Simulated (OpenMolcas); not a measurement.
**Run report: BF₃, single-point calculation**

- system: BF₃
- method: CASPT2/cc-pVDZ-DK, DKH2 (OpenMolcas 26.06)

The geometry comes from this level: PBE0-D4/def2-TZVP.

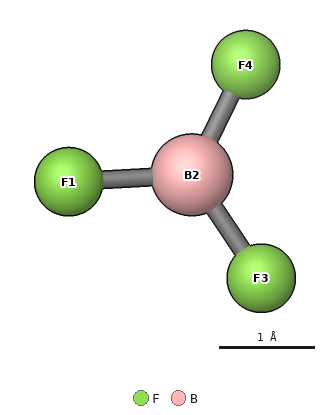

**Figure 1.** The structure (ball-and-stick view, seen on its broad side; atoms are numbered from 1 in the order of the input). Bond lengths as drawn: B–F 1.31 Å.

### Input
```
&GATEWAY
Coord
4
bohr
F      1.02776535     0.39824088     2.21906759
B      0.00003779     0.00000000     0.00001890
F     -0.50109868    -2.31209881    -0.73627509
F     -0.52672336     1.91385793    -1.48279250
Basis=cc-pVDZ-DK
Group=NoSym
&SEWARD
Relativistic=R02E00
&RASSCF
FileOrb=$CurrDir/step2.RasOrb
Spin=1
Nactel=4 0 0
Inactive=14
Ras2=4
OrbListing=Nothing
PRWF=0.1
&CASPT2
IPEA=0
Sig2=0.3
```

Launch command:
```bash
export MOLCAS_MEM=1860
pymolcas step14.inp > step14.log
```

### Log
```
--- Start Module: gateway ---

                                              &GATEWAY

                       available to each process: 1.9 GB of memory, 1 thread

++    Symmetry information:
      ---------------------

                    Character Table for C1

                             E
                    a        1  x, y, xy, Rz, z, xz, Ry, yz, Rx, I
--

++    Basis set information:
      ----------------------

      Basis set label: F.CC-PVDZ-DK.........

      Electronic valence basis set:
      ------------------
      Associated Effective Charge   9.000000 au
      Associated Actual Charge      9.000000 au
      Nuclear Model: Point charge

      Shell  nPrim  nBasis  Cartesian Spherical Contaminant
         s       9       3        X
         p       4       2        X
         d       1       1                 X

      Basis set label: B.CC-PVDZ-DK.........

      Electronic valence basis set:
      ------------------
      Associated Effective Charge   5.000000 au
      Associated Actual Charge      5.000000 au
      Nuclear Model: Point charge

      Shell  nPrim  nBasis  Cartesian Spherical Contaminant
         s       9       3        X
         p       4       2        X
         d       1       1                 X

      Basis set label: F.CC-PVDZ-DK.........

      Electronic valence basis set:
      ------------------
      Associated Effective Charge   9.000000 au
      Associated Actual Charge      9.000000 au
      Nuclear Model: Point charge

      Shell  nPrim  nBasis  Cartesian Spherical Contaminant
         s       9       3        X
         p       4       2        X
         d       1       1                 X
--

++    Molecular structure info:
      -------------------------

                    ************************************************
                    **** Cartesian Coordinates / bohr, angstrom ****
                    ************************************************

     Center  Label                x              y              z                     x              y              z
        1      F1               1.027765       0.398241       2.219068              0.543870       0.210740       1.174280
        2      B2               0.000038       0.000000       0.000019              0.000020       0.000000       0.000010
        3      F3              -0.501099      -2.312099      -0.736275             -0.265170      -1.223510      -0.389620
        4      F4              -0.526723       1.913858      -1.482792             -0.278730       1.012770      -0.784660

                    ***************************************
                    *    InterNuclear Distances / bohr    *
                    ***************************************

               1 F1            2 B2            3 F3            4 F4
    1 F1       0.000000
    2 B2       2.477700        0.000000
    3 F3       4.291552        2.477714        0.000000
    4 F4       4.291538        2.477712        4.291463        0.000000

                    *******************************************
                    *    InterNuclear Distances / angstrom    *
                    *******************************************

               1 F1            2 B2            3 F3            4 F4
    1 F1       0.000000
    2 B2       1.311142        0.000000
    3 F3       2.270991        1.311150        0.000000
    4 F4       2.270984        1.311149        2.270944        0.000000

                    **************************************
                    *    Valence Bond Angles / degree    *
                    **************************************
                          Atom centers                 Phi
                      1 F1       2 B2       3 F3       120.00
                      1 F1       2 B2       4 F4       120.00
                      3 F3       2 B2       4 F4       120.00
--

            Nuclear Potential Energy            111.10914636 au

--- Stop Module: gateway /rc=_RC_ALL_IS_WELL_ ---

--- Start Module: seward ---

                                              &SEWARD

                       available to each process: 1.9 GB of memory, 1 thread

               SEWARD will generate:
                  Multipole Moment integrals up to order  2
                  Kinetic Energy integrals
                  Nuclear Attraction integrals (point charge)
                  One-Electron Hamiltonian integrals
                  Velocity integrals
                  Relativistic Douglas-Kroll-Hess integrals:
                    - Parametrization         : EXP
                    - DKH order of Hamiltonian: 2
                    - DKH order of Properties : 0
                         - multipole moment operators
                         - electric potential operators
                         - contact operators
                  Orbital angular momentum around ( -0.0000   0.0000   0.0000 )
                  Velocity quadrupole around ( -0.0000   0.0000   0.0000 )
                  Two-Electron Repulsion integrals

                   Integrals are discarded if absolute value <: 1.00E-14
                   Integral cutoff threshold is set to       <: 1.00E-16

            Nuclear Potential Energy            111.10914636 au

      Basis set specifications :
      Symmetry species         a
      Basis functions           56

--- Stop Module: seward /rc=_RC_ALL_IS_WELL_ ---

--- Start Module: rasscf ---

                                              &RASSCF

                       available to each process: 1.9 GB of memory, 1 thread

      Header of the ONEINT file:
      --------------------------

      OrdInt status: non-squared

      Cartesian coordinates in angstrom:
      -----------------------------------------------------
      No.  Label        X            Y            Z
      -----------------------------------------------------
       1   F1         0.54387000   0.21074000   1.17428000
       2   B2         0.00002000   0.00000000   0.00001000
       3   F3        -0.26517000  -1.22351000  -0.38962000
       4   F4        -0.27873000   1.01277000  -0.78466000
      -----------------------------------------------------
      Nuclear repulsion energy =  111.10914636

++    Wave function specifications:
      -----------------------------

      Number of closed shell electrons          28
      Number of electrons in active shells       4
      Max number of holes in RAS1 space          0
      Max nr of electrons in RAS3 space          0
      Number of inactive orbitals               14
      Number of active orbitals                  4
      Number of secondary orbitals              38
      Spin quantum number                      0.0
      State symmetry                             1
--

++    Orbital specifications:
      -----------------------

      Symmetry species                           1
                                                 a
      Frozen orbitals                            0
      Inactive orbitals                         14
      Active orbitals                            4
      RAS1 orbitals                              0
      RAS2 orbitals                              4
      RAS3 orbitals                              0
      Secondary orbitals                        38
      Deleted orbitals                           0
      Number of basis functions                 56
--

++    CI expansion specifications:
      ----------------------------

      Number of CSFs                            20
      Number of spin combinations               21
      Number of determinants                    36
      Number of root(s) required                 1
      Root chosen for geometry opt.              1
      CI root used                               1

      highest root included in the CI            1
      max. size of the explicit Hamiltonian     20
--

++    Optimization specifications:
      ----------------------------

      RASSCF algorithm: Conventional
      Maximum number of macro iterations       200
      Maximum number of SX iterations          100
      Threshold for RASSCF energy            1.000E-08
      Threshold for max MO rotation          1.000E-01
      Threshold for max BLB element          1.000E-04
      Level shift parameter                  5.000E-01
      Make Quasi-Newton update
--

      The MO-coefficients are taken from the file:
      step2.RasOrb
      Title: RASSCF average (pseudo-natural) orbitals

      Total molecular charge    0.00

      ************************************************************************************************************************
      *                                            Wave function control section                                             *
      ************************************************************************************************************************

                                         RASSCF iterations: Energy and convergence statistics
                                         ----------------------------------------------------

          iter iter root      energy       change     param      element    value   shift minimum  type update hh:mm:ss
 Nr of preliminary CI iterations:   1
        1   1    4    1  -323.51768723    0.00E+00  -6.03E-06   12  18 1 -2.42E-06   0.00   0.00    SX    NO    0:00:00
        2   1    4    1  -323.51768723   -6.11E-11  -3.41E-06   12  18 1 -1.11E-06   0.00   0.00    SX    NO    0:00:00
        3   1    3    1  -323.51768723   -1.14E-11  -2.31E-06   13  36 1 -6.58E-07   0.00   0.00    SX    NO    0:00:00
        4   1    3    1  -323.51768723   -3.52E-12  -1.60E-06    9  37 1  3.44E-07   0.00   0.00    SX    NO    0:00:00
      Convergence after  4 iterations
        5   1    3    1  -323.51768723   -1.02E-12  -1.60E-06   13  36 1 -2.30E-07   0.00   0.00    SX    NO    0:00:00

      ************************************************************************************************************************
                                                      Wave function printout:
                       occupation of active orbitals, and spin coupling of open shells (u,d: Spin up or down)
      ************************************************************************************************************************

      Note: transformation to natural orbitals
      has been made, which may change the order of the CSFs.

      printout of CI-coefficients larger than  0.10 for root  1
      energy=    -323.517687
      conf/sym  1111     Coeff  Weight
             1  2200  -0.99144 0.98295

      Natural orbitals and occupation numbers for root  1
      sym 1:   1.983163   1.982526   0.016685   0.017626

      ************************************************************************************************************************
      *                                                    Final results                                                     *
      ************************************************************************************************************************

++    Final optimization conditions:
      ------------------------------

      Average CI energy                            -323.51768723
      RASSCF energy for state  1                   -323.51768723
      Super-CI energy                                -0.00000000
      RASSCF energy change                           -0.00000000
      Max change in MO coefficients              -4.026E-06
      Max non-diagonal density matrix element    -1.601E-06
      Maximum BLB matrix element                 -2.305E-07
      (orbital pair  13,  36 in symmetry   1)
      Norm of electronic gradient            9.120E-07
--

      Final state energy(ies):
      ------------------------

::    RASSCF root number  1 Total energy:   -323.51768723
      Von Neumann Entropy (Root   1) =  0.14241

      Mulliken population analysis for root number:  1
      -----------------------------------------------

++    Molecular charges:
      ------------------

      Mulliken charges per centre
      ---------------------------

                F1      B2      F3      F4
      Total    9.1985  4.4556  9.1985  9.1474

      N-E     -0.1985  0.5444 -0.1985 -0.1474

      Total electronic charge=   32.000000

      Total            charge=   -0.000000
--

      Expectation values of various properties for root number:  1
      -----------------------------------------------------------

++    Molecular properties:
      ---------------------

      Charge (e):
                      =   -0.0000
      Dipole Moment (debye):
      Origin of the operator (angstrom)=   -0.0000    0.0000    0.0000
                   X= -4.7454E-02               Y=  1.7310E-01               Z= -1.3402E-01           Total=  2.2400E-01
      Quadrupole Moment (debye*angstrom):
      Origin of the operator (angstrom)=   -0.0000    0.0000    0.0000
                  XX= -1.8222E+01              XY= -3.3958E-01              XZ= -1.6208E+00              YY= -2.1695E+01
                  YZ= -6.4905E-02              ZZ= -2.1059E+01
      In traceless form (debye*angstrom)
                  XX=  3.1549E+00              XY= -5.0937E-01              XZ= -2.4312E+00              YY= -2.0542E+00
                  YZ= -9.7357E-02              ZZ= -1.1007E+00
--

      Average orbitals are written to the RASORB file
      Natural orbitals for root   1 are written to the RASORB.1 file
      Spin density orbitals for root   1 are written to the SPDORB.1 file

--- Stop Module: rasscf /rc=_RC_ALL_IS_WELL_ ---

--- Start Module: caspt2 ---

                                              &CASPT2

                       available to each process: 1.9 GB of memory, 1 thread

++    Wave function specifications:
      -----------------------------

      Number of closed shell electrons          20
      Number of electrons in active shells       4
      Max number of holes in RAS1 space          0
      Max number of electrons in RAS3 space      0
      Number of inactive orbitals               10
      Number of active orbitals                  4
      Number of secondary orbitals              38
      Spin quantum number                      0.0
      State symmetry                             1
      Number of CSFs                            20
      Number of CASSCF root(s) available         1
      CASPT2 state passed to geometry opt.       1
      A file JOBMIX will be created
      This is a CASSCF or RASSCF reference function
--

++    Orbital specifications:
      -----------------------

      Symmetry species                           1
                                                 a
      Frozen orbitals                            4
      Inactive orbitals                         10
      Active orbitals                            4
      Secondary orbitals                        38
      Deleted orbitals                           0
      Number of basis functions                 56
--

++    CASPT2 specifications:
      ----------------------

      Type of calculation                        SS-CASPT2
      Fock operator                              state-specific
      IPEA shift                                 0.00
      Real shift                                 0.00
      Imaginary shift                            0.00
      Sigma^2 regularizer                        0.30
      The input orbitals will be transformed to quasi-canonical
--

--------------------------------------------------------------------------------
 Estimated memory requirements:
  POLY3 :                   250840
  RHS:                      314698
  SIGMA :                   368560
  PRPCTL:                        0
 Available workspace:    232487655

++ CASPT2 computation for group   1

********************************************************************************
 Multi-State initialization phase begins for group   1
--------------------------------------------------------------------------------
********************************************************************************
 Compute H0 matrices for state    1
--------------------------------------------------------------------------------
--------------------------------------------------------------------------------
 H0 matrices have been computed.

********************************************************************************
  CASPT2 EQUATION SOLUTION
--------------------------------------------------------------------------------

  Total nr of CASPT2 parameters:
   Before reduction:      173030
   After  reduction:      170538

 Variance of |WF0>:       3.4280650490

 The contributions to the second order correlation energy in atomic units.
-----------------------------------------------------------------------------------------------------------------------------
  IT.      VJTU        VJTI        ATVX        AIVX        VJAI        BVAT        BJAT        BJAI        TOTAL       RNORM
-----------------------------------------------------------------------------------------------------------------------------
   1    -0.000283   -0.001182   -0.001409   -0.051376   -0.020944   -0.023984   -0.040067   -0.437902   -0.577147    0.026924
   2    -0.000304   -0.001306   -0.001452   -0.053000   -0.021522   -0.024137   -0.040358   -0.439012   -0.581091    0.005312
   3    -0.000304   -0.001317   -0.001453   -0.052998   -0.021489   -0.024128   -0.040337   -0.438929   -0.580955    0.001568
   4    -0.000304   -0.001324   -0.001452   -0.052942   -0.021478   -0.024121   -0.040324   -0.438886   -0.580831    0.000326
   5    -0.000304   -0.001324   -0.001452   -0.052939   -0.021479   -0.024121   -0.040327   -0.438888   -0.580835    0.000079
   6    -0.000304   -0.001324   -0.001452   -0.052940   -0.021480   -0.024122   -0.040328   -0.438891   -0.580840    0.000018
   7    -0.000304   -0.001324   -0.001452   -0.052940   -0.021480   -0.024122   -0.040327   -0.438891   -0.580840    0.000004
   8    -0.000304   -0.001324   -0.001452   -0.052940   -0.021480   -0.024122   -0.040327   -0.438891   -0.580840    0.000001
-----------------------------------------------------------------------------------------------------------------------------

  FINAL CASPT2 RESULT:

      Reference energy:        -323.5176872294
      E2 (Non-variational):      -0.5808398788
      Shift correction:          -0.0000000135
      E2 (Variational):          -0.5808398923
      Total energy:            -324.0985271217
      Residual norm:              0.0000002711
      Reference weight:           0.89402

      Contributions to the CASPT2 correlation energy
      Active & Virtual Only:         -0.0255738832
      One Inactive Excited:          -0.0935718709
      Two Inactive Excited:          -0.4616941246

++ Denominators, etc.
--------------------------------------------------------------------------------------------------------------
 Report on small energy denominators, large coefficients, and large energy contributions.
CASE  SYMM ACTIVE-MIX  NON-ACTIVE INDICES          DENOMINATOR     RHS VALUE       COEFFICIENT     CONTRIBUTION
AIVX     1  Mu1.0003  In1.012 Se1.033               3.79520070      0.10540406     -0.02643410     -0.00278626
BJAIP    1  Se1.032 In1.010 Se1.036 In1.013         4.51909409      0.14717729     -0.03233586     -0.00475910
--

   (Skipping property calculation,
    use PROP keyword to activate)
--

  Total CASPT2 energies:
::    CASPT2 Root  1     Total energy:   -324.09852712

  A NEW JOBIPH FILE NAMED 'JOBMIX' IS PREPARED.
********************************************************************************
--- Stop Module: caspt2 /rc=_RC_ALL_IS_WELL_ ---

.##################.
.# Happy landing! #.
.##################.

    Timing: Wall=1.80 User=1.38 System=0.40
```

### Summary

```tsv
quantity	value
outcome	converged
total energy	−324.098527 hartree
CASSCF energy	−323.517687 hartree
basis functions	56
hardware	1 thread of Intel Xeon (Granite Rapids), 64 GiB of memory available, shared host
wall time	2 s
peak memory	0.39 GiB
```

### Remarks

Settings chosen away from the usual ones: prwf set to 0.1 (from default).
